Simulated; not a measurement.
**Zr: geometry relaxation**

Zr (P6/mmm, 3 atoms in the cell), computed with DFT, PBE, plane waves, PAW, no spin polarisation.

The structure was built on a prototype by a generator; it need not be a known phase.

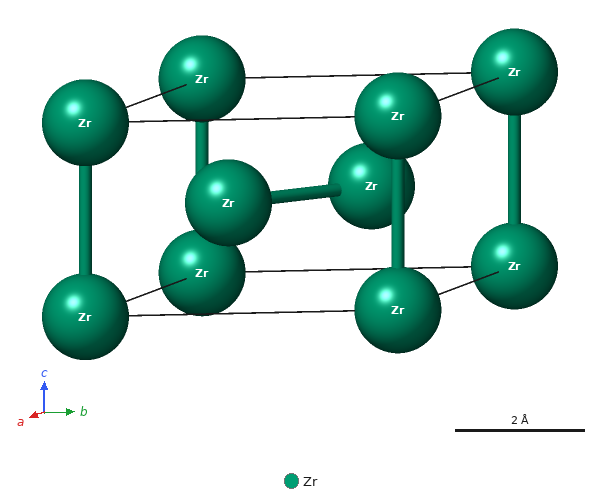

**Figure 1.** The input geometry (ball-and-stick view of the cell of the calculation, seen slightly off an axis).

The input:
```yaml
crystal:
  lattice:
    - [4.9004163193, 0.0, 0.0]
    - [-2.4502081596, 4.2438850216, 0.0]
    - [0.0, 0.0, 3.0443972708]
  atoms:
    - { symbol: Zr, position: [0.6666666667, 0.3333333333, 0.5] }
    - { symbol: Zr, position: [0.3333333333, 0.6666666667, 0.5] }
    - { symbol: Zr, position: [0.0, 0.0, 0.0] }
basis:
  ecutwfc: 240.0
kpoints:
  mp_grid: { grid: [12, 12, 14] }
hamiltonian:
  xc: pbe
scf:
  occupations: { method: fermi_dirac, width: 0.15 }
output:
  forces: true
  stress: true
  eigenvalues: true
relax:
  adjacent_minimum: "off"
  f_tol: 0.01
  max_steps: 30
  cell: { stress_tol: 0.1, fix: [volume] }
```

Launch command:
```bash
dft run input.yaml --threads 1 --pin off --max-ram 2560MiB --backend cpu --events-out ev --progress --plain --runs-dir out
```

The program's output:
```
Warning: basis.ecutwfc = 240 eV is below the records' recommended 420 eV, and the density's cutoff is lower with it unless basis.ecutrho_ratio is high enough to keep the records' density cutoff: compare with a run at a higher cutoff
band count auto-derived: 23 (N_el = 36.0; filled up to band 18; 22 by the electrons, moments and atoms)
Engine: dft, aarch64-unknown-linux-gnu
Pseudopotentials: kind: paw
Pseudopotential: Zr, paw, valence charge 12, recommended cutoff 420 eV (normal), Zr.paw
Functional definition: PBE
  parameter kappa = 0.804
  parameter beta = 0.06672455060314922
  exchange = pbe_x(kappa = kappa, mu = beta*pi^2/3)
  correlation = pbe_c(beta = beta)
Crystal: 3 atoms, lattice volume = 63.314 Å³
Basis set: ecut = 240 eV, 511 PW (Γ), exchange–correlation on 50×50×32 points (8 copies of the dense FFT grid, shifted against one another)
Bands: 23, of which v1, the nominal top of the filled ones, is band 18 counted from 1 (17 counted from 0)
Symmetry: 24 space group operations
Space group: P6/mmm (ITA 191), of the structure as read, at distance tolerance 4.0e-5 Å
k-points: 152 of 2016
Non-local potential: Zr, projectors of the file, l = 0: 3, l = 1: 2, l = 2: 2, l = 3: 2
PAW form: soft (Blöchl's): semilocal exchange-correlation on the pseudo side does not see the compensation charge
PAW one-centre angular grid: Zr, 590 points (default); XC on 64 Gauss nodes
Initial density: superposition of atomic densities (neutral atoms: chi_scale 0, normalization atom), corrected by the library's trained network
Initial wavefunctions: pseudopotential atomic-orbital guess
Functional: x = pbe(κ = 0.804, μ = 0.2195149727645171), c = pbe(β = 0.06672455060314922)
SCF iter   1: F=—  HF=-12550.696905 eV  |F-HF|=—  |Δ(HF+E_count)|=         —  Δρ=1.33e-2  dr2=1.33e-1  ethr=1.77e-3  ⟨swp⟩=3.4  Hψ=12207  notcnv=0
preconditioner: auto → none  [metal: Δε(μ)=0.018 eV  Ē_g=3.150 eV  σ=0.150 eV  W_gap=0.03  n_scr=8 (ndim 8)  ℏωp=16.2 eV  f_vac=0.000  D(μ)=2.75/eV (n_scr^D=26)  sad-step TF]
SCF iter   2: F=—  HF=-12550.685617 eV  |F-HF|=—  |Δ(HF+E_count)|=   1.13e-2  Δρ=7.99e-3  dr2=7.16e-2  ethr=3.69e-4  ⟨swp⟩=1.0  Hψ=4712  notcnv=0
SCF iter   3: F=—  HF=-12550.675872 eV  |F-HF|=—  |Δ(HF+E_count)|=   9.75e-3  Δρ=1.41e-3  dr2=1.90e-3  ethr=1.99e-4  ⟨swp⟩=2.0  Hψ=4342  notcnv=0
SCF iter   4: F=—  HF=-12550.675763 eV  |F-HF|=—  |Δ(HF+E_count)|=   1.09e-4  Δρ=4.24e-4  dr2=1.64e-4  ethr=5.29e-6  ⟨swp⟩=2.0  Hψ=4441  notcnv=0
SCF iter   5: F=—  HF=-12550.675753 eV  |F-HF|=—  |Δ(HF+E_count)|=   9.40e-6  Δρ=1.30e-4  dr2=8.53e-6  ethr=4.56e-7  ⟨swp⟩=2.2  Hψ=4767  notcnv=0
SCF iter   6: F=—  HF=-12550.675890 eV  |F-HF|=—  |Δ(HF+E_count)|=   1.37e-4  Δρ=2.49e-5  dr2=4.84e-7  ethr=2.37e-8  ⟨swp⟩=3.0  Hψ=6425  notcnv=0
SCF iter   7: F=-12550.675890 eV  HF=-12550.675890 eV  |F-HF|=1.78e-10  |Δ(HF+E_count)|=   2.77e-8  Δρ=3.12e-6  dr2=3.59e-9  ethr=2.78e-10  ⟨swp⟩=3.7  Hψ=10328  notcnv=0
the search or the solves at the SCF's close seem to have found levels that the self-consistency loop had missed (the run counts 4). By its estimate they hold 3.08e-9 electrons. The energies and the density leave them out; if the run goes on with those levels, later outputs use occupations computed again with them
SCF 1 converged in 7 iterations: F = -12550.675890 eV  dr2 = 3.59e-9
  greatest PAW one-centre occupation: 1.008 electrons in one spin orbital (limit 2), on the Zr atom at site 1 (counted from 0), in its partial waves of l = 0
relax step   1: F+E_penalty+E_count = -12550.67589045 eV  Δ(F+E_penalty+E_count) = +0.000e0 eV  max|allowed force component| = 4.934e-17 eV/Å  Δτ_max = 0.0000 Å  P = +10.157 GPa  Ω = 63.314 Å³  fix = [volume]  reactions: volume +10.157 GPa  (7 SCF iters, dr2 threshold 1.00e-7 eV, accepted)
Initial density: handed on by an earlier stage of this run
Initial wavefunctions: pseudopotential atomic-orbital guess (no wavefunctions were taken with the density)
iter 1 solved again at ethr=3.08e-8 eV; its pass at ethr=3.10e-3 eV (dr2=1.11e-5 eV) is discarded
SCF iter   1: F=—  HF=-12550.675752 eV  |F-HF|=—  |Δ(HF+E_count)|=         —  Δρ=3.71e-6  dr2=3.85e-9  ethr=3.08e-8  ⟨swp⟩=2.6  Hψ=21001  notcnv=0
preconditioner: auto → none  [metal: Δε(μ)=0.021 eV  Ē_g=3.137 eV  σ=0.150 eV  W_gap=0.04  n_scr=8 (ndim 8)  ℏωp=16.2 eV  f_vac=0.000  D(μ)=2.91/eV (n_scr^D=26)]
SCF iter   2: F=—  HF=-12550.675890 eV  |F-HF|=—  |Δ(HF+E_count)|=   1.38e-4  Δρ=2.10e-6  dr2=1.44e-9  ethr=1.07e-11  ⟨swp⟩=2.7  Hψ=6983  notcnv=0
SCF iter   3: F=—  HF=-12550.675890 eV  |F-HF|=—  |Δ(HF+E_count)|=  6.58e-10  Δρ=9.55e-7  dr2=2.26e-10  ethr=4.01e-12  ⟨swp⟩=2.3  Hψ=5288  notcnv=0
iter 4 did not close the SCF: its close was put off for the readings that it lacked (scf_convergence_deferred on its scf_iter line)
SCF iter   4: F=-12550.675890 eV  HF=-12550.675890 eV  |F-HF|=9.09e-12  |Δ(HF+E_count)|=  2.27e-10  Δρ=8.76e-8  dr2=7.79e-12  ethr=1.00e-12  ⟨swp⟩=2.3  Hψ=5253  notcnv=0
iter 5 did not close the SCF: its close was put off for the readings that it lacked (scf_convergence_deferred on its scf_iter line)
SCF iter   5: F=-12550.675890 eV  HF=-12550.675890 eV  |F-HF|=5.46e-12  |Δ(HF+E_count)|=  1.82e-12  Δρ=3.12e-8  dr2=4.87e-13  ethr=1.00e-12  ⟨swp⟩=1.0  Hψ=3496  notcnv=0
iter 6 did not close the SCF: its close was put off for the readings that it lacked (scf_convergence_deferred on its scf_iter line)
SCF iter   6: F=-12550.675890 eV  HF=-12550.675890 eV  |F-HF|=5.46e-12  |Δ(HF+E_count)|=  1.82e-12  Δρ=1.97e-8  dr2=7.78e-14  ethr=1.00e-12  ⟨swp⟩=1.0  Hψ=3496  notcnv=0
iter 7 did not close the SCF: its close was put off for the readings that it lacked (scf_convergence_deferred on its scf_iter line)
SCF iter   7: F=-12550.675890 eV  HF=-12550.675890 eV  |F-HF|=1.82e-12  |Δ(HF+E_count)|=  1.82e-12  Δρ=1.02e-8  dr2=2.12e-14  ethr=1.00e-12  ⟨swp⟩=1.0  Hψ=3496  notcnv=0
SCF iter   8: F=-12550.675890 eV  HF=-12550.675890 eV  |F-HF|=1.82e-12  |Δ(HF+E_count)|=  1.82e-12  Δρ=4.50e-9  dr2=4.08e-15  ethr=1.00e-12  ⟨swp⟩=1.0  Hψ=7600  notcnv=0
SCF 2 converged in 8 iterations: F = -12550.675890 eV  dr2 = 4.08e-15
relax step   2: F+E_penalty+E_count = -12550.67589045 eV  Δ(F+E_penalty+E_count) = -1.321e-9 eV  max|allowed force component| = 9.252e-17 eV/Å  Δτ_max = 0.0000 Å  P = +10.157 GPa  Ω = 63.314 Å³  fix = [volume]  reactions: volume +10.157 GPa  stress off target by 7.73e-2 GPa on what of the cell is left free  SCF on the basis re-selected at this cell (its energy is not comparable with the rows above)  (8 SCF iters)
```

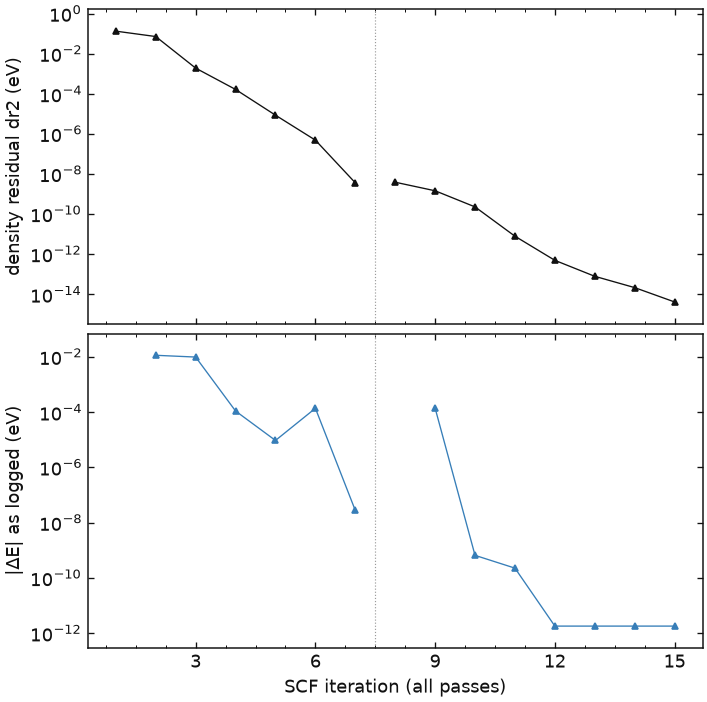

**Figure 2.** Convergence of the self-consistent field: density residual dr2 and size of the energy change against the SCF iteration. The dotted lines part the SCF passes of the relaxation: geometry steps, rejected trials and re-solves on a re-selected basis. The passes take 7 and 8 iterations.

```
basis re-selected at this cell: Δ(F+E_penalty+E_count) = -1.321e-9 eV, ΔP = -0.000 GPa vs the last step (what re-selecting the basis moved, of the pressure what is left beyond the Pulay correction that the steps carried, after the strain that the cell walked since its last selection, with what the two solves' SCF thresholds leave and, on support functions, any second-order correction that the steps lacked; it is no measure of the basis error at this ecutwfc). This SCF's stress stands 7.73e-2 GPa from its target on what of the cell is left free (relax.cell.stress_tol is 1.00e-1 GPa) and its largest allowed force component is 9.25e-17 eV/Å (relax.f_tol is 1.00e-2 eV/Å): within both
SCF converged after 8 iterations
Free energy (F): -12550.675890 eV
Harris-Foulkes:  -12550.675890 eV  (|F-HF|=1.82e-12)
Internal energy: -12550.452668 eV  (E = F + TS)
E sigma→0 (E₀):  -12550.564279 eV
Entropy (-TS):   -0.223223 eV (-74.408 meV/atom)
Fermi energy:    15.501616 eV
--- Per-component energies (eV) ---
  E_band       = -230.313469
  E_kinetic    = 1004.832627
  E_local      = -1747.216814  (includes V_loc(G=0)·N_el)
  E_nonlocal   = 242.704310
  E_hartree    = 543.626438
  E_xc         = -486.926268
  E_vxc        = -575.628146  (∫ρ·V_xc dr)
  E_paw        = -8862.766845  (= ΣΔE_a)
  E_vpaw       = -242.258840  (= ΣTr[D̂ρ^β])
  E_aug_tail   = 0.000516  (compensation charges beyond the density's cutoff)
  E_ewald      = -3244.706634
  E_smearing   = -0.223223  (= −TS)
  E_closure    = -0.000000  (closes the sum)
  Σ components = -12550.675890   (vs F -12550.675890, Δ=0.00e0)
--- Forces (eV/Å), atoms counted from 1 ---
  atom   1  Zr    -0.00000000     0.00000000     0.00000000
  atom   2  Zr     0.00000000    -0.00000000     0.00000000
  atom   3  Zr     0.00000000     0.00000000     0.00000000
  max |Σ_I F_I| component: 1.85e-17 eV/Å
--- Stress (GPa, compression-positive) ---
       10.195910      -0.000000       0.000000
       -0.000000      10.195910       0.000000
        0.000000       0.000000      10.079989
  P = ⅓ Tr σ = 10.1573 GPa (101.573 kbar)
--- Band table (eV; the first three rows and the last of 152) ---
  k-point 0: bands = ["-33.1770", "-32.9546", "-32.7237", "-11.4775", "-11.4775", "-11.3404", "-11.3404", "-10.8016", "-10.4769", "-10.3860", "-10.3281", "-10.3281", "9.9032", "12.8828", "15.0882", "15.0882", "15.1250", "15.1250", "15.3345", "16.3742", "17.2847", "17.2847", "18.0134"]
  k-point 1: bands = ["-33.1745", "-32.9576", "-32.7196", "-11.4714", "-11.4714", "-11.3382", "-11.3382", "-10.8499", "-10.5345", "-10.4240", "-10.3483", "-10.3483", "10.0283", "13.0234", "14.9199", "14.9199", "15.0173", "15.0173", "15.5420", "16.5159", "17.2042", "17.2042", "17.9473"]
  k-point 2: bands = ["-33.1570", "-32.9517", "-32.7080", "-11.4542", "-11.4542", "-11.3086", "-11.3086", "-10.9562", "-10.6658", "-10.5289", "-10.3579", "-10.3579", "10.3965", "13.4239", "14.5011", "14.5011", "14.7547", "14.7547", "16.1524", "16.9444", "17.1520", "17.1520", "17.8016"]
  k-point 151: bands = ["-33.0445", "-32.7857", "-32.7857", "-11.8251", "-11.4737", "-11.4737", "-11.1350", "-10.9342", "-10.9342", "-10.9040", "-10.9040", "-10.2833", "12.2148", "13.8921", "13.8921", "14.3613", "14.4125", "14.4125", "16.0956", "16.0956", "16.5647", "16.5647", "18.3639"]
--- Relaxed structure (1 steps of the walk, 1 accepted, 1 SCFs on fresh bases) ---
  F+E_penalty+E_count = -12550.67589045 eV   max|allowed force component| = 9.252e-17 eV/Å   (the final SCF, on the basis selected at the relaxed cell)
  cell:  # Å, volume = 63.3137 Å³
    - [4.9004163192805805, -2.8867417830221575e-11, 0.0]
    - [-2.4502081596152903, 4.243885021631251, 0.0]
    - [0.0, 0.0, 3.0443972708]
  atoms:
    - { symbol: Zr, position: [0.6666666666666666, 0.3333333333333333, 0.5] }
    - { symbol: Zr, position: [0.33333333333333337, 0.6666666666666667, 0.5] }
    - { symbol: Zr, position: [0.0, 0.0, 0.0] }
```

Trajectory as extended XYZ (Å, eV, eV/Å), 2 frames, from step=1 to step=2:
```
3
Lattice="4.9004 0.0000 0.0000 -2.4502 4.2439 0.0000 0.0000 0.0000 3.0444" Properties=species:S:1:pos:R:3:forces:R:3 step=1 energy=-12550.67589 pressure_GPa=10.16
Zr    2.4502    1.4146    1.5222    0.0000   0.0000   0.0000
Zr    0.0000    2.8293    1.5222    0.0000   0.0000   0.0000
Zr    0.0000    0.0000    0.0000    0.0000   0.0000   0.0000
3
Lattice="4.9004 0.0000 0.0000 -2.4502 4.2439 0.0000 0.0000 0.0000 3.0444" Properties=species:S:1:pos:R:3:forces:R:3 step=2 energy=-12550.67589 pressure_GPa=10.16
Zr    2.4502    1.4146    1.5222    0.0000   0.0000   0.0000
Zr    0.0000    2.8293    1.5222    0.0000   0.0000   0.0000
Zr    0.0000    0.0000    0.0000    0.0000   0.0000   0.0000
```

Results in brief:

```csv
quantity,value
outcome,converged
space group (tolerance 0.01 Å),P6/mmm (191)
electrons treated,36
free energy,−12550.6759 eV
Fermi energy,15.502 eV
gap on the k-point mesh,none (metallic)
pressure,10.16 GPa
final volume,63.31 Å³
largest force (length of the vector) at the end,under 0.001 eV/Å
final cell,"a = 4.900 Å, b = 4.900 Å, c = 3.044 Å, α = 90.00°, β = 90.00°, γ = 120.00°"
hardware,"1 thread of Arm Neoverse V2, 24 GiB of memory available, shared host"
wall time,11 s
peak memory,0.37 GiB
```

Remarks:

Settings chosen away from the usual ones: volume x 0.91, shape and atoms relaxed. These settings are looser than, or depart from, a standard set-up, so the numbers are not reference values for this system. Results for this metal are sensitive to the k-point mesh. Notes on the run: the cutoff is below the recommended one.
